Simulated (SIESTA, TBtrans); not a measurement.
# Green-function transport: point contact of two Pb(111) tips, apexes (Pb and Pb) 3.41 Å apart as built, 3 x 3 cell, first of a series, part 2 of 4

Aim: the trend of the conductance over a series that starts from point contact of two Pb(111) tips, apexes (Pb and Pb) 3.41 Å apart as built, 3 x 3 cell. The current runs along the third cell vector; the first and last atoms are layers of the leads.

SIESTA 5.4.2 and TBtrans 5.4.2; LDA, numerical atomic orbitals (SZP), PseudoDojo norm-conserving files converted to PSML; Green functions with half-infinite leads (the session's first sound run).

So far. Step 2 (The electrode): SIESTA lists orbital radii in bohr. The longest on the lead's atoms, 7.55 bohr, is 4.00 Å, so two such orbitals overlap up to 7.99 Å; the nearest atoms of layers two apart are 11.80 Å apart. The projectors of the pseudopotentials let the Hamiltonian reach a little farther than the overlap. Step 3 (Self-consistent junction, 0 V, case apex distance 3.41 …): This run is periodic; the leads' self-energies come in only at the next step.

**4. T(E) at 0 V, case apex distance 3.41 Å**

This step: LDA, numerical atomic orbitals (SZP), PseudoDojo norm-conserving files converted to PSML; Hamiltonian of the periodic cell between leads' self-energies (TBtrans 5.4.2).

With the Hamiltonian fixed, the transmission follows on an energy grid along the real axis; no further self-consistency is needed.

The input, TBT.fdf:

```
TS.Voltage 0 eV
TBT.HS DEV.TSHS
%block TBT.k
  4 0 0 0.0
  0 4 0 0.0
  0 0 1 0.0
%endblock TBT.k
%block TBT.Contour.line
  from -1.02 eV to 1.02 eV
  delta 0.04 eV
  method mid-rule
%endblock TBT.Contour.line
TBT.T.Bulk true
TBT.DOS.Gf true
TBT.T.Eig 3
TBT.Elecs.Eta 0.0001 eV
%include DEV.fdf
```

Run with:

```sh
> OMP_NUM_THREADS=1 mpirun -n 4 tbtrans TBT.fdf > s0.tbt0.out
```

Output:

```text
[set-up: chosen lines alone; mixer, timer, moment and ruler lines and repeats of a warning are left out throughout]
                           *  WELCOME TO TBtrans  *
reinit: Reading from file TBT.fdf
reinit: System Label: DEV
tbt: Number of transport k-points = 10
tbt: Electronic temperature (reference)             =  300.0000 K
tbt: No applied bias
tbt:           >> Electrodes <<
tbt: >> Left
tbt:   Chemical shift                               =    0.000000 eV
tbt:   Electronic temperature                       =  300.000000 K
tbt:   Electrode self-energy imaginary Eta          =  0.1000E-03 eV
tbt: >> Right
tbt:   Chemical shift                               =    0.000000 eV
tbt:   Electronic temperature                       =  300.000000 K
tbt:   Electrode self-energy imaginary Eta          =  0.1000E-03 eV
ts:              >> TBtrans contour <<
 Left principal cell is perfect!
 Right principal cell is perfect!
Region (17): [A]-device
  [ 28 -- 44 ]
  [ 1 -- 27 ]
  [ 28 -- 31 ]
  [ 45 -- 71 ]
  [ 33 -- 44 ]
Region (3): [TRI] device region
tbt: [memory] sum of electrode and sparse: 34.598 MB
tbt: Estimated file size of DEV.TBT.nc: 1.956 MB
[...]
Currents (ensure entire Fermi function window):
Left -> Right, V [V] / I [A]:  0.00000     V /  0.00000     A
Left -> Right, V [V] / P [W]:  0.00000     V /  0.00000     W
```

Run time: 19 min. Hardware: 4 MPI ranks of Arm Neoverse N1, shared host; peak memory 0.45 GiB.

Numbers from this step:

| Quantity | Value |
| --- | --- |
| transmission at the Fermi level | 2.031 |
| open channels of the lead | 12.06 |
| conductance | 2.027 G₀ |

One spin. Table of transmission by energy, zero at the Fermi level:

| energy (eV) | transmission |
| --- | --- |
| -1.000 | 0.711 |
| -0.880 | 0.584 |
| -0.760 | 0.800 |
| -0.640 | 1.07 |
| -0.520 | 1.32 |
| -0.400 | 1.43 |
| -0.280 | 1.59 |
| -0.160 | 1.84 |
| -0.040 | 2.02 |
| 0.000 | 2.03 |
| 0.040 | 2.05 |
| 0.080 | 2.05 |
| 0.160 | 2.01 |
| 0.280 | 1.94 |
| 0.400 | 1.97 |
| 0.520 | 1.90 |
| 0.640 | 1.92 |
| 0.760 | 1.87 |
| 0.880 | 1.84 |
| 1.000 | 1.91 |

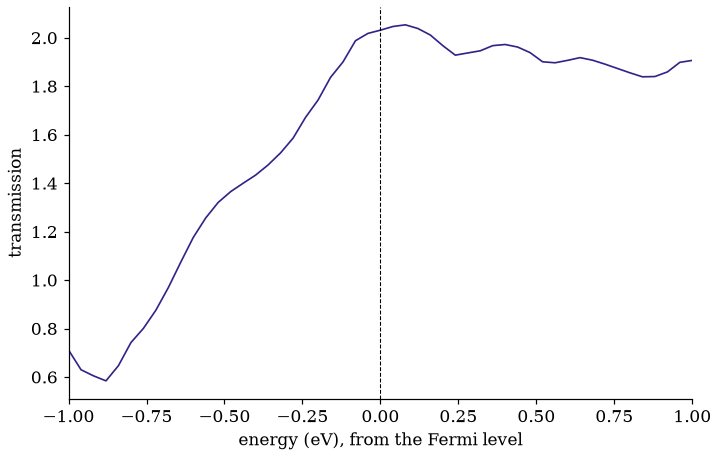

Transmission against energy.

At the mean Fermi level; k in fractions of b1, b2. Transmission by k:

| k1 | k2 | weight | t |
| --- | --- | --- | --- |
| -0.25 | 9.90e-18 | 0.125 | 2.058 |
| 0 | 0 | 0.0625 | 2.089 |
| 0.5 | -1.98e-17 | 0.0625 | 1.952 |
| -0.25 | 0.25 | 0.125 | 2.034 |
| 0 | 0.25 | 0.125 | 2.058 |
| 0.25 | 0.25 | 0.125 | 2.058 |
| 0.5 | 0.25 | 0.125 | 2.034 |
| -0.25 | 0.5 | 0.125 | 2.034 |
| 0 | 0.5 | 0.0625 | 1.952 |
| 0.5 | 0.5 | 0.0625 | 1.952 |

One spin. The open channels of the lead by energy, zero at the Fermi level:

| energy (eV) | open channels of the lead |
| --- | --- |
| -1.000 | 9.43 |
| -0.880 | 9.43 |
| -0.760 | 10.6 |
| -0.640 | 10.6 |
| -0.520 | 11.3 |
| -0.400 | 10.6 |
| -0.280 | 10.6 |
| -0.160 | 10.6 |
| -0.040 | 12.1 |
| 0.000 | 12.1 |
| 0.040 | 12.1 |
| 0.160 | 11.3 |
| 0.280 | 10.9 |
| 0.400 | 11.7 |
| 0.520 | 11.3 |
| 0.640 | 12.8 |
| 0.760 | 12.8 |
| 0.880 | 14.3 |
| 1.000 | 15.1 |

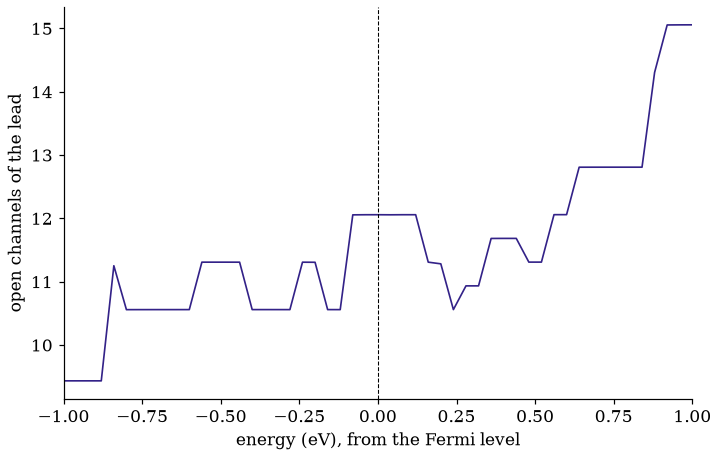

Open channels of the lead, plotted against energy.

Table of eigenchannel transmission by energy, zero at the Fermi level:

```
energy (eV)  channel 1  channel 2  channel 3
     -1.000      0.658     0.0361     0.0175
     -0.920      0.519     0.0565     0.0288
     -0.800      0.565      0.124     0.0526
     -0.720      0.619      0.173     0.0831
     -0.600      0.793      0.245      0.138
     -0.520      0.891      0.274      0.156
     -0.400      0.968      0.288      0.178
     -0.320      0.961      0.339      0.225
     -0.200      0.896      0.459      0.388
     -0.120      0.838      0.590      0.473
      0.000      0.810      0.686      0.535
      0.120      0.883      0.613      0.542
      0.200      0.901      0.576      0.491
      0.320      0.921      0.616      0.410
      0.400      0.924      0.653      0.395
      0.480      0.929      0.645      0.364
      0.600      0.945      0.613      0.349
      0.720      0.965      0.577      0.349
      0.800      0.975      0.549      0.331
      0.880      0.979      0.547      0.314
      1.000      0.981      0.593      0.333
```

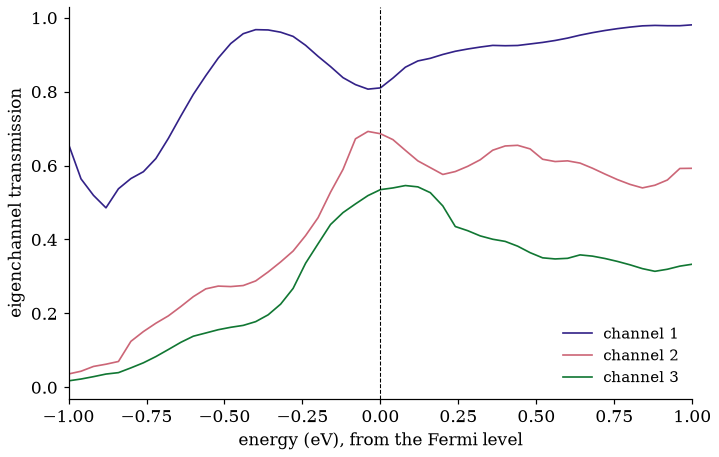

Eigenchannel transmission, plotted against energy.

The conductance is 2.03 G0. The largest eigenchannels at the Fermi level pass 0.81, 0.69 and 0.53 (means over the transverse mesh). By hand: With G0 = 2e²/h = 77.48 µS, G = 2.03 × 77.48 µS = 157 µS, a resistance of 6.37 kΩ a cell.

**5. Self-consistent junction, 0 V, case apex distance 3.56 Å**

This step: LDA, numerical atomic orbitals (SZP), PseudoDojo norm-conserving files converted to PSML; periodic run of the junction (SIESTA 5.4.2).

Changed here: apex distance 3.56 Å.

The input, DEV.fdf:

```
SystemLabel DEV
NumberOfAtoms 71
NumberOfSpecies 1
%block ChemicalSpeciesLabel
  1 82 Pb
%endblock ChemicalSpeciesLabel
LatticeConstant 1.0 Ang
%block LatticeVectors
  10.670241 0.000000 0.000000
  5.335121 9.240700 0.000000
  0.000000 0.000000 32.310311
%endblock LatticeVectors
AtomicCoordinatesFormat Ang
%block AtomicCoordinatesAndAtomicSpecies
  0.000000 0.000000 1.452036 1
  1.778374 3.080233 1.452036 1
  3.556747 6.160467 1.452036 1
  3.556747 0.000000 1.452036 1
  5.335121 3.080233 1.452036 1
  7.113494 6.160467 1.452036 1
  7.113494 0.000000 1.452036 1
  8.891868 3.080233 1.452036 1
  10.670241 6.160467 1.452036 1
  1.778374 1.026744 4.356108 1
  3.556747 4.106978 4.356108 1
  5.335121 7.187211 4.356108 1
  5.335121 1.026744 4.356108 1
  7.113494 4.106978 4.356108 1
  8.891868 7.187211 4.356108 1
  8.891868 1.026744 4.356108 1
  10.670241 4.106978 4.356108 1
  12.448615 7.187211 4.356108 1
  3.556747 2.053489 7.260180 1
  5.335121 5.133722 7.260180 1
  7.113494 8.213956 7.260180 1
  7.113494 2.053489 7.260180 1
  8.891868 5.133722 7.260180 1
  10.670241 8.213956 7.260180 1
  10.670241 2.053489 7.260180 1
  12.448615 5.133722 7.260180 1
  14.226988 8.213956 7.260180 1
  8.891868 3.080233 10.164251 1
  7.113494 6.160467 10.164251 1
  5.335121 3.080233 10.164251 1
  7.113494 4.106978 12.923120 1
  7.113494 4.106978 16.483120 1
  8.891868 3.080233 19.241988 1
  7.113494 6.160467 19.241988 1
  5.335121 3.080233 19.241988 1
  3.556747 2.053489 22.146060 1
  5.335121 5.133722 22.146060 1
  7.113494 8.213956 22.146060 1
  7.113494 2.053489 22.146060 1
  8.891868 5.133722 22.146060 1
  10.670241 8.213956 22.146060 1
  10.670241 2.053489 22.146060 1
  12.448615 5.133722 22.146060 1
  14.226988 8.213956 22.146060 1
  0.000000 0.000000 25.050132 1
  1.778374 3.080233 25.050132 1
  3.556747 6.160467 25.050132 1
  3.556747 0.000000 25.050132 1
  5.335121 3.080233 25.050132 1
  7.113494 6.160467 25.050132 1
  7.113494 0.000000 25.050132 1
  8.891868 3.080233 25.050132 1
  10.670241 6.160467 25.050132 1
  1.778374 1.026744 27.954204 1
  3.556747 4.106978 27.954204 1
  5.335121 7.187211 27.954204 1
  5.335121 1.026744 27.954204 1
  7.113494 4.106978 27.954204 1
  8.891868 7.187211 27.954204 1
  8.891868 1.026744 27.954204 1
  10.670241 4.106978 27.954204 1
  12.448615 7.187211 27.954204 1
  3.556747 2.053489 30.858275 1
  5.335121 5.133722 30.858275 1
  7.113494 8.213956 30.858275 1
  7.113494 2.053489 30.858275 1
  8.891868 5.133722 30.858275 1
  10.670241 8.213956 30.858275 1
  10.670241 2.053489 30.858275 1
  12.448615 5.133722 30.858275 1
  14.226988 8.213956 30.858275 1
%endblock AtomicCoordinatesAndAtomicSpecies
XC.Functional LDA
XC.Authors PW92
PAO.BasisSize SZP
PAO.EnergyShift 0.01 Ry
PAO.SplitNorm 0.15
Mesh.Cutoff 250 Ry
ElectronicTemperature 300 K
Spin non-polarized
MaxSCFIterations 200
SCF.MustConverge true
SCF.DM.Tolerance 0.0001
SCF.H.Tolerance 0.001 eV
SCF.Mixer.Method Pulay
SCF.Mixer.Weight 0.05
SCF.Mixer.History 10
WriteMullikenPop 1
%block kgrid.MonkhorstPack
  2 0 0 0.0
  0 2 0 0.0
  0 0 2 0.0
%endblock kgrid.MonkhorstPack
%block TS.Elecs
  Left
  Right
%endblock TS.Elecs
%block TS.Elec.Left
  HS ELEC.TSHS
  chemical-potential Left
  semi-inf-direction -A3
  electrode-position 1
  bulk false
  Eta 0.0001 eV
  Out-of-core true
  tbt.Out-of-core false
%endblock TS.Elec.Left
%block TS.Elec.Right
  HS ELEC.TSHS
  chemical-potential Right
  semi-inf-direction +A3
  electrode-position end -1
  bulk false
  Eta 0.0001 eV
  Out-of-core true
  tbt.Out-of-core false
%endblock TS.Elec.Right
%block TS.ChemPots
  Left
  Right
%endblock TS.ChemPots
%block TS.ChemPot.Left
  mu V/2
  contour.eq
    begin
      C-Left
      T-Left
    end
%endblock TS.ChemPot.Left
%block TS.Contour.C-Left
  part circle
  from -40.0 eV + V/2 to -10 kT + V/2
  points 25
  method g-legendre
%endblock TS.Contour.C-Left
%block TS.Contour.T-Left
  part tail
  from prev to inf
  points 10
  method g-fermi
%endblock TS.Contour.T-Left
%block TS.ChemPot.Right
  mu -V/2
  contour.eq
    begin
      C-Right
      T-Right
    end
%endblock TS.ChemPot.Right
%block TS.Contour.C-Right
  part circle
  from -40.0 eV - V/2 to -10 kT - V/2
  points 25
  method g-legendre
%endblock TS.Contour.C-Right
%block TS.Contour.T-Right
  part tail
  from prev to inf
  points 10
  method g-fermi
%endblock TS.Contour.T-Right
TS.Elecs.Neglect.Principal true
TS.Contours.Eq.Pole 2.5 eV
%block TS.Contours.nEq
  neq
%endblock TS.Contours.nEq
%block TS.Contour.nEq.neq
  part line
  from -|V|/2 - 5 kT to |V|/2 + 5 kT
  delta 0.02 eV
  method mid-rule
%endblock TS.Contour.nEq.neq
SaveElectrostaticPotential true
DM.UseSaveDM true
SolutionMethod diagon
TS.HS.Save true
```

Run with:

```sh
> OMP_NUM_THREADS=1 mpirun -n 4 siesta DEV.fdf > s1.scf0.out
```

Output:

```text
[...]
initatomlists: Number of atoms, orbitals, and projectors:     71   994  1278
siesta: k-grid: Number of k-points = 8
Attempting to read DM from file... Failed...
InitMesh: MESH = 90 x 90 x 320 = 2592000
[...]
iscf     Eharris(eV)        E_KS(eV)     FreeEng(eV)     dDmax    Ef(eV) dHmax(eV)
[...]
scf:   18  -135664.902035  -135664.902044  -135665.042301  0.000073 -3.571250  0.003928
   scf:   19  -135664.902045  -135664.902045  -135665.042305  0.000080 -3.571122  0.002496
   scf:   20  -135664.902044  -135664.902044  -135665.042306  0.000054 -3.571074  0.001190
   scf:   21  -135664.902040  -135664.902042  -135665.042307  0.000022 -3.571070  0.000678
[...]
SCF Convergence by DM+H criterion
max |DM_out - DM_in|         :     0.0000221263
max |H_out - H_in|      (eV) :     0.0006781548
SCF cycle converged after 21 iterations
siesta:         Total = -135664.902042
siesta:         Fermi =      -3.571070
dhscf: Vacuum level (max, mean) =    0.434541    0.327254 eV
Job completed
```

Wall time 8.1 min (4 MPI ranks); peak memory 1.8 GiB.

**6. Transmission at zero bias, case apex distance 3.56 Å**

This step: LDA, numerical atomic orbitals (SZP), PseudoDojo norm-conserving files converted to PSML; Hamiltonian of the periodic cell between leads' self-energies (TBtrans 5.4.2).

TBT.fdf is that of step 4.

Run with:

```sh
> OMP_NUM_THREADS=1 mpirun -n 4 tbtrans TBT.fdf > s1.tbt0.out
```

Output:

```text
[set-up: chosen lines alone; mixer, timer, moment and ruler lines and repeats of a warning are left out throughout]
                           *  WELCOME TO TBtrans  *
reinit: Reading from file TBT.fdf
reinit: System Label: DEV
tbt: Number of transport k-points = 10
tbt: Electronic temperature (reference)             =  300.0000 K
tbt: No applied bias
tbt:           >> Electrodes <<
tbt: >> Left
tbt:   Chemical shift                               =    0.000000 eV
tbt:   Electronic temperature                       =  300.000000 K
[...]
tbt:   Electronic temperature                       =  300.000000 K
tbt:   Electrode self-energy imaginary Eta          =  0.1000E-03 eV
ts:              >> TBtrans contour <<
 Left principal cell is perfect!
 Right principal cell is perfect!
Region (17): [A]-device
  [ 28 -- 44 ]
  [ 1 -- 27 ]
  [ 28 -- 31 ]
  [ 45 -- 71 ]
  [ 33 -- 44 ]
Region (3): [TRI] device region
tbt: [memory] sum of electrode and sparse: 34.598 MB
tbt: Estimated file size of DEV.TBT.nc: 1.956 MB
[...]
Currents (ensure entire Fermi function window):
Left -> Right, V [V] / I [A]:  0.00000     V /  0.00000     A
Left -> Right, V [V] / P [W]:  0.00000     V /  0.00000     W
```

The job ended after 19 min (4 MPI ranks; peak memory 0.45 GiB).

One spin. The transmission by energy, zero at the Fermi level:

| energy (eV) | transmission |
| --- | --- |
| -1.000 | 0.604 |
| -0.800 | 0.625 |
| -0.600 | 0.978 |
| -0.400 | 1.25 |
| -0.200 | 1.46 |
| 0.000 | 1.71 |
| 0.080 | 1.74 |
| 0.200 | 1.68 |
| 0.400 | 1.71 |
| 0.600 | 1.66 |
| 0.800 | 1.64 |
| 1.000 | 1.69 |

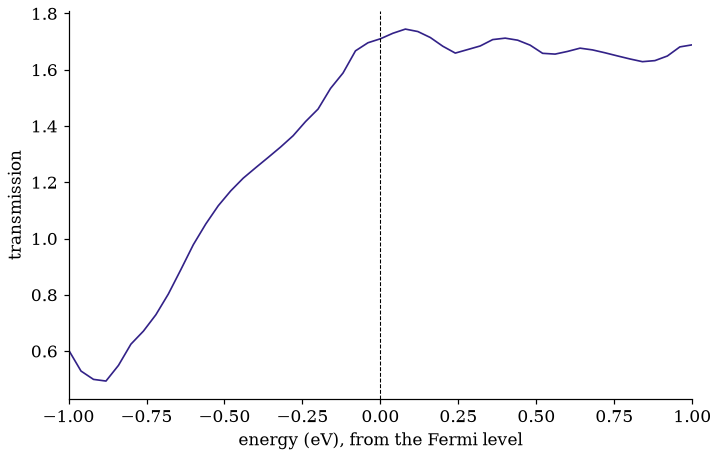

Transmission against energy.

The conductance is 1.71 G0, 16 % under that of the case apex distance 3.41 Å. The largest eigenchannels at the Fermi level pass 0.72, 0.57 and 0.41 (means over the transverse mesh).

**7. Self-consistent junction, 0 V, case apex distance 3.96 Å**

This step: LDA, numerical atomic orbitals (SZP), PseudoDojo norm-conserving files converted to PSML; periodic run of the junction (SIESTA 5.4.2).

Changed here: apex distance 3.96 Å.

Edit DEV.fdf of step 5 so:

```diff
@@ -10,3 +10,3 @@
   5.335121 9.240700 0.000000
-  0.000000 0.000000 32.310311
+  0.000000 0.000000 32.710311
 %endblock LatticeVectors
@@ -45,42 +45,42 @@
   7.113494 4.106978 12.923120 1
-  7.113494 4.106978 16.483120 1
-  8.891868 3.080233 19.241988 1
-  7.113494 6.160467 19.241988 1
-  5.335121 3.080233 19.241988 1
-  3.556747 2.053489 22.146060 1
-  5.335121 5.133722 22.146060 1
-  7.113494 8.213956 22.146060 1
-  7.113494 2.053489 22.146060 1
-  8.891868 5.133722 22.146060 1
-  10.670241 8.213956 22.146060 1
-  10.670241 2.053489 22.146060 1
-  12.448615 5.133722 22.146060 1
-  14.226988 8.213956 22.146060 1
-  0.000000 0.000000 25.050132 1
-  1.778374 3.080233 25.050132 1
-  3.556747 6.160467 25.050132 1
-  3.556747 0.000000 25.050132 1
-  5.335121 3.080233 25.050132 1
-  7.113494 6.160467 25.050132 1
-  7.113494 0.000000 25.050132 1
-  8.891868 3.080233 25.050132 1
-  10.670241 6.160467 25.050132 1
-  1.778374 1.026744 27.954204 1
-  3.556747 4.106978 27.954204 1
-  5.335121 7.187211 27.954204 1
-  5.335121 1.026744 27.954204 1
-  7.113494 4.106978 27.954204 1
-  8.891868 7.187211 27.954204 1
-  8.891868 1.026744 27.954204 1
-  10.670241 4.106978 27.954204 1
-  12.448615 7.187211 27.954204 1
-  3.556747 2.053489 30.858275 1
-  5.335121 5.133722 30.858275 1
-  7.113494 8.213956 30.858275 1
-  7.113494 2.053489 30.858275 1
-  8.891868 5.133722 30.858275 1
-  10.670241 8.213956 30.858275 1
-  10.670241 2.053489 30.858275 1
-  12.448615 5.133722 30.858275 1
-  14.226988 8.213956 30.858275 1
+  7.113494 4.106978 16.883120 1
+  8.891868 3.080233 19.641988 1
+  7.113494 6.160467 19.641988 1
+  5.335121 3.080233 19.641988 1
+  3.556747 2.053489 22.546060 1
+  5.335121 5.133722 22.546060 1
+  7.113494 8.213956 22.546060 1
+  7.113494 2.053489 22.546060 1
+  8.891868 5.133722 22.546060 1
+  10.670241 8.213956 22.546060 1
+  10.670241 2.053489 22.546060 1
+  12.448615 5.133722 22.546060 1
+  14.226988 8.213956 22.546060 1
+  0.000000 0.000000 25.450132 1
+  1.778374 3.080233 25.450132 1
+  3.556747 6.160467 25.450132 1
+  3.556747 0.000000 25.450132 1
+  5.335121 3.080233 25.450132 1
+  7.113494 6.160467 25.450132 1
+  7.113494 0.000000 25.450132 1
+  8.891868 3.080233 25.450132 1
+  10.670241 6.160467 25.450132 1
+  1.778374 1.026744 28.354204 1
+  3.556747 4.106978 28.354204 1
+  5.335121 7.187211 28.354204 1
+  5.335121 1.026744 28.354204 1
+  7.113494 4.106978 28.354204 1
+  8.891868 7.187211 28.354204 1
+  8.891868 1.026744 28.354204 1
+  10.670241 4.106978 28.354204 1
+  12.448615 7.187211 28.354204 1
+  3.556747 2.053489 31.258275 1
+  5.335121 5.133722 31.258275 1
+  7.113494 8.213956 31.258275 1
+  7.113494 2.053489 31.258275 1
+  8.891868 5.133722 31.258275 1
+  10.670241 8.213956 31.258275 1
+  10.670241 2.053489 31.258275 1
+  12.448615 5.133722 31.258275 1
+  14.226988 8.213956 31.258275 1
 %endblock AtomicCoordinatesAndAtomicSpecies
```

Run with:

```sh
> OMP_NUM_THREADS=1 mpirun -n 4 siesta DEV.fdf > s2.scf0.out
```

Output:

```text
[...]
initatomlists: Number of atoms, orbitals, and projectors:     71   994  1278
siesta: k-grid: Number of k-points = 8
Attempting to read DM from file... Failed...
InitMesh: MESH = 90 x 90 x 320 = 2592000
[...]
iscf     Eharris(eV)        E_KS(eV)     FreeEng(eV)     dDmax    Ef(eV) dHmax(eV)
[...]
scf:   19  -135664.638985  -135664.638982  -135664.777824  0.000075 -3.562286  0.002606
   scf:   20  -135664.638981  -135664.638981  -135664.777825  0.000044 -3.562223  0.001758
   scf:   21  -135664.638979  -135664.638980  -135664.777825  0.000030 -3.562180  0.001086
   scf:   22  -135664.638977  -135664.638979  -135664.777826  0.000012 -3.562160  0.000582
[...]
SCF Convergence by DM+H criterion
max |DM_out - DM_in|         :     0.0000120633
max |H_out - H_in|      (eV) :     0.0005824572
SCF cycle converged after 22 iterations
siesta:         Total = -135664.638979
siesta:         Fermi =      -3.562160
dhscf: Vacuum level (max, mean) =    0.428124    0.285547 eV
Job completed
```

Elapsed: 8.6 min, on 4 MPI ranks; peak memory 1.7 GiB.

The largest force on an atom between the electrode layers is 1.1 eV/Å, so this geometry lies well off its minimum at this level.

**8. T(E) at 0 V, case apex distance 3.96 Å**

This step: LDA, numerical atomic orbitals (SZP), PseudoDojo norm-conserving files converted to PSML; Hamiltonian of the periodic cell between leads' self-energies (TBtrans 5.4.2).

TBT.fdf is that of step 6.

Run with:

```sh
> OMP_NUM_THREADS=1 mpirun -n 4 tbtrans TBT.fdf > s2.tbt0.out
```

Output:

```text
[set-up: chosen lines alone; mixer, timer, moment and ruler lines and repeats of a warning are left out throughout]
                           *  WELCOME TO TBtrans  *
reinit: Reading from file TBT.fdf
reinit: System Label: DEV
tbt: Number of transport k-points = 10
tbt: Electronic temperature (reference)             =  300.0000 K
tbt: No applied bias
tbt:           >> Electrodes <<
tbt: >> Left
tbt:   Chemical shift                               =    0.000000 eV
tbt:   Electronic temperature                       =  300.000000 K
[...]
tbt:   Electronic temperature                       =  300.000000 K
tbt:   Electrode self-energy imaginary Eta          =  0.1000E-03 eV
ts:              >> TBtrans contour <<
 Left principal cell is perfect!
 Right principal cell is perfect!
Region (17): [A]-device
  [ 28 -- 44 ]
  [ 1 -- 27 ]
  [ 28 -- 31 ]
  [ 45 -- 71 ]
  [ 33 -- 44 ]
Region (3): [TRI] device region
tbt: [memory] sum of electrode and sparse: 34.596 MB
tbt: Estimated file size of DEV.TBT.nc: 1.956 MB
[...]
Currents (ensure entire Fermi function window):
Left -> Right, V [V] / I [A]:  0.00000     V /  0.00000     A
Left -> Right, V [V] / P [W]:  0.00000     V /  0.00000     W
```

The job ended after 19 min (4 MPI ranks; peak memory 0.45 GiB).

One spin. The transmission by energy, zero at the Fermi level:

```
energy (eV)  transmission
     -1.000         0.354
     -0.880         0.296
     -0.760         0.403
     -0.640         0.521
     -0.520         0.667
     -0.400         0.789
     -0.280         0.831
     -0.160         0.852
     -0.040         0.946
      0.000         0.959
      0.040         0.980
      0.160          1.02
      0.280          1.04
      0.400          1.09
      0.520          1.09
      0.640          1.13
      0.760          1.14
      0.880          1.15
      1.000          1.19
```

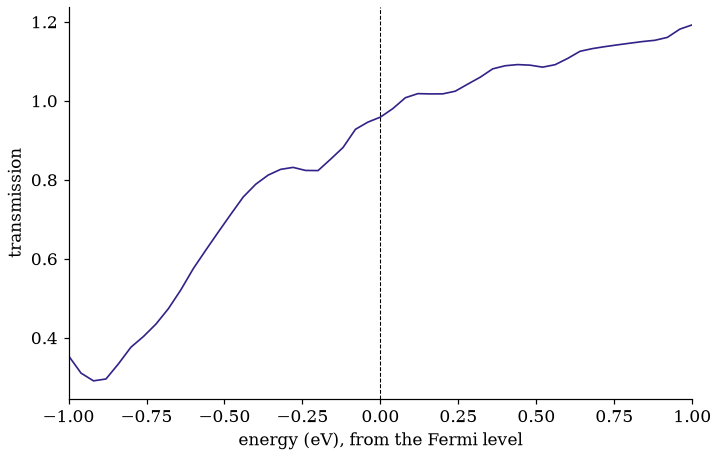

Transmission against energy.

The conductance is 0.961 G0, 0.47 times that of the case apex distance 3.41 Å. The largest eigenchannels at the Fermi level pass 0.50, 0.28 and 0.18 (means over the transverse mesh).

(Part 2 of 4 ends here.)

[Logs are printed without paths, hosts, clocks, repeated set-up lines and the standing remarks that a program may print on its own settings, such as how far it seeks lower states.]

[Hosts, paths, dates, database ids (printed as entryN), source tags and the programs' standing remarks are cut or masked in the printed files.]

[The hand estimate by Mott's formula is printed only where it lies within 25 % of the full integral.]
